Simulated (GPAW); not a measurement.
# Ballistic transport through a Rh chain with an Al atom on top of one atom, from relaxation to T(E), part 3 of 3

How well does a Rh chain with an Al atom on top of one atom conduct once its atoms have relaxed, and how much do cheaper levels lose?

GPAW 26.7.0; GPAW LCAO, PAW setups; relaxation of the junction within the symmetry of its start, lead ends held (the session's first sound run).

So far, transmission at the Fermi level (one spin): step 3 (GPAW, dzp, PBE, GPAW) 2.34; step 4 (basis szp(dzp), PBE, GPAW) 2.31; step 5 (basis sz(dzp), PBE, GPAW) 2.10; step 6 (revPBE) 2.34; step 7 (without the relaxation: geometry = "as built", PBE, GPAW) 3.42.

### Step 10. Smearing 0.025: width = 0.025

Smearing helps the SCF of a metal converge, but it blurs occupations at band edges near the Fermi level.

This step: GPAW LCAO, PAW setups; Landauer transmission from Green's functions with principal layers (ASE), zero bias (GPAW 26.7.0).

Contents of run.py:

```python
import json
import numpy as np
from ase import Atoms
from ase.transport.calculators import TransportCalculator
from gpaw import GPAW, FermiDirac
from gpaw.lcao.tools import get_lcao_hamiltonian
from scipy.linalg import eigh

# The junction with lead layers at both ends, along the third cell vector
device = Atoms(
    ['Rh', 'Rh', 'Rh', 'Rh', 'Rh', 'Rh', 'Rh', 'Rh', 'Rh', 'Al', 'Rh', 'Rh', 'Rh', 'Rh', 'Rh', 'Rh', 'Rh', 'Rh'],
    positions=[
        [4.50000, 4.50000, 1.15000],
        [4.50000, 4.50000, 3.45000],
        [4.50000, 4.50000, 5.75000],
        [4.50000, 4.50000, 8.05000],
        [4.50000, 4.50000, 10.35000],
        [4.50000, 4.50000, 12.65000],
        [4.50000, 4.50000, 14.95000],
        [5.06695, 4.50000, 17.34895],
        [3.86999, 4.50000, 19.55000],
        [6.24848, 4.50000, 19.55000],
        [5.06695, 4.50000, 21.75105],
        [4.50000, 4.50000, 24.15000],
        [4.50000, 4.50000, 26.45000],
        [4.50000, 4.50000, 28.75000],
        [4.50000, 4.50000, 31.05000],
        [4.50000, 4.50000, 33.35000],
        [4.50000, 4.50000, 35.65000],
        [4.50000, 4.50000, 37.95000]],
    cell=[[9.0, 0.0, 0.0], [0.0, 9.0, 0.0], [0.0, 0.0, 39.1]],
    pbc=True)

# One principal layer of the lead: the first 5 atoms of the device
lead = Atoms(
    ['Rh', 'Rh', 'Rh', 'Rh', 'Rh'],
    positions=[
        [4.50000, 4.50000, 1.15000],
        [4.50000, 4.50000, 3.45000],
        [4.50000, 4.50000, 5.75000],
        [4.50000, 4.50000, 8.05000],
        [4.50000, 4.50000, 10.35000]],
    cell=[[9.0, 0.0, 0.0], [0.0, 9.0, 0.0], [0.0, 0.0, 11.5]],
    pbc=True)

settings = dict(mode='lcao', basis='dzp', xc='PBE', h=0.2,
                occupations=FermiDirac(0.025), maxiter=250,
                mixer=dict(beta=0.1, nmaxold=8, weight=100.0),
                convergence=dict(density=0.0001))
energies = np.arange(-2, 2 + 1e-9, 0.025)
eta = 0.0001
n1, n2 = 1, 1
# k and -k transmit alike, so half of the mesh across the current serves
mesh = [(i, j) for i in range(n1) for j in range(n2) if (i, j) <= (-i % n1, -j % n2)]
weights = np.array([1 if (i, j) == (-i % n1, -j % n2) else 2 for i, j in mesh]) / (n1 * n2)


def ground_state(atoms, size, txt):
    atoms.calc = GPAW(kpts={'size': size, 'gamma': True}, symmetry={'tolerance': 1e-3}, txt=txt, **settings)
    atoms.get_potential_energy()
    return atoms.calc.get_fermi_level()


def blocks(atoms, fermi, points, nz, cells):
    """H - E_F S and S between cell 0 and the cells above it, at each point across the current."""
    kz = np.arange(nz) / nz
    calc = atoms.calc.fixed_density(kpts=[(*k, z) for k in points for z in kz], symmetry='off', txt=None)
    H, S = get_lcao_hamiltonian(calc)
    H = (H - fermi * S).reshape(len(H), len(points), nz, *S.shape[1:])
    S = S.reshape(H.shape[1:])
    phases = [np.exp(-2j * np.pi * kz * R) / nz for R in cells]
    return [(np.einsum('skzij,z->ksij', H, p), np.einsum('kzij,z->kij', S, p)) for p in phases]


def pair(a, b):
    return np.block([[a, b], [b.T.conj(), a]])


def count_channels(h, s, cells, nk=240):
    """Half the number of times that the lead's bands cross each energy, unfolded to its shortest repeat."""
    b = len(h) // cells
    bands = []
    for k in (np.arange(nk + 1) + 0.5) / nk:
        hk, sk = h[:b, :b].copy(), s[:b, :b].copy()
        for R in range(1, cells):
            phase, block = np.exp(2j * np.pi * k * R), slice(R * b, (R + 1) * b)
            hk += h[:b, block] * phase + (h[:b, block] * phase).T.conj()
            sk += s[:b, block] * phase + (s[:b, block] * phase).T.conj()
        w, u = eigh(sk)
        x = u[:, w > 1e-5] / w[w > 1e-5]**0.5  # drop near-dependent combinations
        bands.append(np.r_[eigh(x.T.conj() @ hk @ x, eigvals_only=True), [1e9] * (w <= 1e-5).sum()])
    below = np.array(bands)[:, :, None] < energies
    return (below[1:] != below[:-1]).sum((0, 1)) / 2


fermi_lead = ground_state(lead, (1, 1, 10), 'lead.txt')
fermi_device = ground_state(device, (1, 1, 2), 'device.txt')
T, channels, eigen, tail, misfit, shifts = [], [], [], 0.0, 0.0, []
for first in range(0, len(mesh), 342):
    points = [(i / n1, j / n2) for i, j in mesh[first:first + 342]]
    (H0k, S0k), (H1k, S1k), (H2k, _) = blocks(lead, fermi_lead, points, 5, range(3))
    [(Hk, Sk)] = blocks(device, fermi_device, points, 2, [0])
    tail = max(tail, abs(H2k).max())
    for H0, S0, H1, S1, H, S in zip(H0k, S0k, H1k, S1k, Hk, Sk):
        n = len(S0)
        # Shift the lead onto the potential of the device's first layer
        shift = ((H[:, 0, 0] - H0[:, 0, 0]) / S0[0, 0]).real.mean()
        shifts.append(shift)
        misfit = max(misfit, abs(H[:, :n, :n] - H0 - shift * S0).max())
        Tk, Ck, Ek = [], [], []
        for s in range(len(H)):
            t = s % len(H0)  # a lead without moments serves both spins
            h1, s1 = pair(H0[t] + shift * S0, H1[t] + shift * S1), pair(S0, S1)
            leads = dict(h1=h1, s1=s1, energies=energies, eta=eta, eta1=eta, eta2=eta)
            calc = TransportCalculator(h=H[s], s=S, eigenchannels=3, **leads)
            Tk.append(calc.get_transmission())
            Ek.append(np.sort(calc.eigenchannels_ne, axis=0)[::-1])
            Ck.append(count_channels(h1, s1, 10))
        T.append(Tk)
        channels.append(Ck)
        eigen.append(Ek)
T, channels = np.array(T), np.array(channels)
mean, open_channels = np.einsum('kse,k->se', T, weights), np.einsum('kse,k->se', channels, weights)

print(f'basis functions: device {len(S)}, principal layer {n}')
print(f'Fermi level: lead {fermi_lead:.4f} eV, device {fermi_device:.4f} eV; lead shifted by {np.mean(shifts):.4f} eV')
print(f'largest coupling past the next layer {tail:.2e} eV, largest misfit of the first layer {misfit:.3f} eV')
print('  E-E_F (eV)   ' + 'T (one spin)  channels')
for e, t, c in zip(energies, mean.T, open_channels.T):
    print(f'{e:10.3f}  ', *[f'{x:11.4e}' for x in t], *[f'{x:9.4f}' for x in c])

kT = 8.617333e-5 * 300
fine = np.linspace(energies[0], energies[-1], 4001)
both = np.exp(np.interp(fine, energies, np.log(np.maximum(mean.sum(0) * 2 / len(mean), 1e-30))))
fermi = lambda mu: 1 / (1 + np.exp(np.clip((fine - mu) / kT, -200, 200)))
slope = fermi(0) * (1 - fermi(0)) / kT
G = np.trapezoid(both * slope, fine) / 2
seebeck = -np.trapezoid(both * slope * fine, fine) / (2 * G * 300) * 1e6
print(f'conductance at 300 K: {G:.5g} G0 a cell; thermopower {seebeck:.4g} uV/K')
bias = [0.1, 0.2, 0.5, 1.0, 1.5, 2.0]
current = [38.74 * np.trapezoid(both * (fermi(V / 2) - fermi(-V / 2)), fine) for V in bias]
for V, I in zip(bias, current):
    print(f'current from the zero-bias T(E) at {V} V: {I:.5g} uA')
zero = abs(energies).argmin()
json.dump(dict(energies=energies.tolist(), T=mean.tolist(), channels=open_channels.tolist(), G=G, seebeck=seebeck,
               bias=bias, current=current, tail=tail, misfit=misfit, shift=np.mean(shifts), n_device=len(S), n_lead=n,
               fermi=[fermi_lead, fermi_device], energy=device.get_potential_energy(),
               moments=device.get_magnetic_moments().tolist(), mesh=mesh, weights=weights.tolist(),
               T_k=T[:, :, zero].tolist(), eigen=np.array(eigen[0]).tolist()), open('result.json', 'w'))
```

Launch:

```console
$ OMP_NUM_THREADS=1 OPENBLAS_NUM_THREADS=1 python run.py
```

The log of the run:

```text
basis functions: device 472, principal layer 135
Fermi level: lead -3.7445 eV, device -3.6312 eV; lead shifted by 0.0260 eV
largest coupling past the next layer 2.07e-04 eV, largest misfit of the first layer 0.091 eV
  E-E_F (eV)   T (one spin)  [channel counts left out]
    -2.000    1.8345e+00
    -1.975    1.9065e+00
    -1.950    1.9664e+00
    -1.925    2.0102e+00
    -1.900    2.0350e+00
    -1.875    2.0393e+00
    -1.850    2.0235e+00
    -1.825    1.9900e+00
    -1.800    1.9427e+00
    -1.775    1.8861e+00
    -1.750    1.8249e+00
    -1.725    1.7628e+00
    -1.700    1.7026e+00
    -1.675    1.6463e+00
    -1.650    1.5951e+00
    -1.625    1.5492e+00
[...]
1.825    7.4366e-01
     1.850    7.3644e-01
     1.875    7.2892e-01
     1.900    7.2109e-01
     1.925    7.1296e-01
     1.950    7.0452e-01
     1.975    6.9578e-01
     2.000    6.8673e-01
conductance at 300 K: 2.7243 G0 a cell; thermopower 13.7 uV/K
current from the zero-bias T(E) at 0.1 V: 21.155 uA
current from the zero-bias T(E) at 0.2 V: 42.242 uA
current from the zero-bias T(E) at 0.5 V: 101.82 uA
current from the zero-bias T(E) at 1.0 V: 189.21 uA
current from the zero-bias T(E) at 1.5 V: 272.33 uA
current from the zero-bias T(E) at 2.0 V: 347.45 uA
```

The job ended after 8.5 min (1 thread of Arm Neoverse V1, shared host; peak memory 1.6 GiB).

Numbers from this step:

```
conductance                                 : 2.724 G₀
largest misfit of the first principal layer : 0.09081 eV
shift that aligns the lead                  : 0.02595 eV
transmission at the Fermi level (one spin)  : 2.571
```

One spin. The transmission, zone mean by energy, zero at the Fermi level:

```csv
energy (eV),"transmission, zone mean"
-2.000,1.83
-1.875,2.04
-1.800,1.94
-1.600,1.51
-1.400,1.35
-1.200,1.37
-1.000,1.51
-0.875,3.15
-0.800,2.90
-0.775,2.96
-0.600,2.56
-0.400,2.67
-0.200,3.01
-0.025,3.25
0.000,2.57
0.075,2.57
0.200,2.01
0.400,1.75
0.600,1.69
0.800,1.54
1.000,1.21
1.200,0.753
1.400,0.804
1.600,0.793
1.800,0.751
2.000,0.687
```

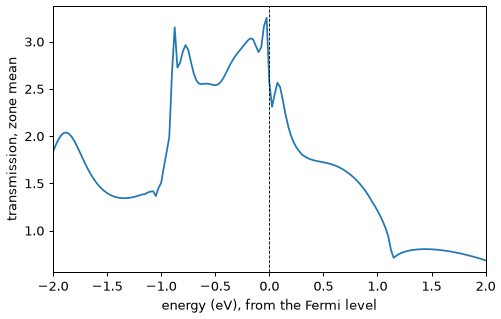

Transmission, zone mean, plotted against energy.

Not self-consistent under bias; the bias window is split evenly. Table of current through one cell, from the zero-bias transmission by bias:

```csv
bias (V),"current through one cell, from the zero-bias transmission (μA)"
0.100,21.2
0.200,42.2
0.500,102
1.000,189
1.500,272
2.000,347
```

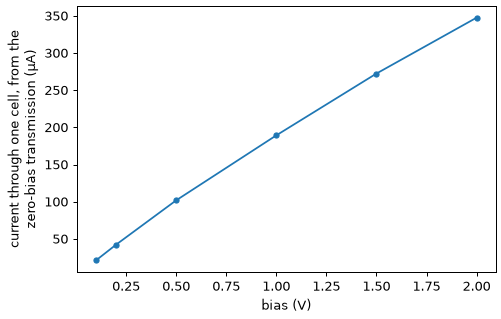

Current through one cell, from the zero-bias transmission, plotted against bias.

The transmission of the three most open eigenchannels by energy, zero at the Fermi level:

```csv
energy (eV),channel 1,channel 2,channel 3
-2.000,0.911,0.891,0.0323
-1.800,0.995,0.846,0.101
-1.600,0.989,0.363,0.157
-1.400,0.966,0.241,0.144
-1.200,0.963,0.361,0.0500
-1.000,0.998,0.439,0.0440
-0.800,0.803,0.765,0.517
-0.600,0.903,0.896,0.488
-0.400,0.941,0.924,0.682
-0.200,0.994,0.948,0.880
0.000,0.835,0.666,0.644
0.200,0.833,0.745,0.424
0.400,0.866,0.736,0.144
0.600,0.961,0.639,0.0931
0.800,0.982,0.489,0.0704
1.000,0.963,0.226,0.0242
1.200,0.753,3.8e-6,8.1e-10
1.400,0.804,3.8e-6,2.1e-12
1.600,0.793,3.8e-6,1.2e-12
1.800,0.751,3.9e-6,1.3e-12
2.000,0.687,3.9e-6,1.3e-12
```

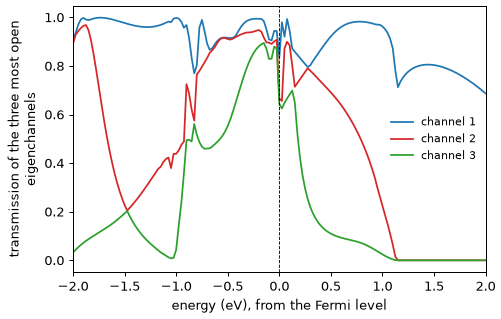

Transmission of the three most open eigenchannels against energy.

The conductance, 2.72 G₀, lies 16 % above that of the dzp run.

### Step 11. What came out

```yaml
conductance: 2.35 G₀
transmission_at_the_fermi_level_mean_of_the_spins: 2.34
```

**Reading.** In the dzp basis the junction conducts 2.35 G₀ at 300 K, with T = 2.34 a spin at the Fermi level; the sz basis reaches that conductance within 10 %. Relaxation moved atoms by up to 0.63 Å and took the conductance from 3.48 to 2.35 G₀, as a ratio a larger change than the step from dzp to the minimal basis. At the Fermi level the three most open eigenchannels pass 0.97, 0.73 and 0.64. Measured against the first run (dzp), the nearest curve is that of szp (r.m.s. 0.042) and the farthest that of asbuilt (1.2). Over the compared runs wall time goes from 211 s (sz) to 461 s (dzp), on a shared host. The leads kept an estimated spacing and the cell its length, so the junction may be under some tension or compression. The geometry comes from the orbital basis, which tends to overbind, and kept the symmetry of the start, so a structure of lower symmetry may lie lower. The run had no spin polarisation, so a magnetic state, which chains and small molecules with open shells often have, wasn't tested. An evenly spaced straight chain is an idealisation: free chains tend to dimerise, zigzag or, where a band edge lies near the Fermi level, turn magnetic. The currents use the zero-bias T(E) throughout, which holds only while the bias is small against the distance to the nearest feature. The thermopower isn't quoted: it samples T(E) farther from the Fermi level than the conductance does, and the energy grid wasn't tested for it.

[Logs are printed without paths, hosts, clocks, repeated set-up lines and the standing remarks that a program may print on its own settings, such as how far it seeks lower states.]

[Hosts, paths, dates, database ids (printed as entryN), source tags and the programs' standing remarks are cut or masked in the printed files.]
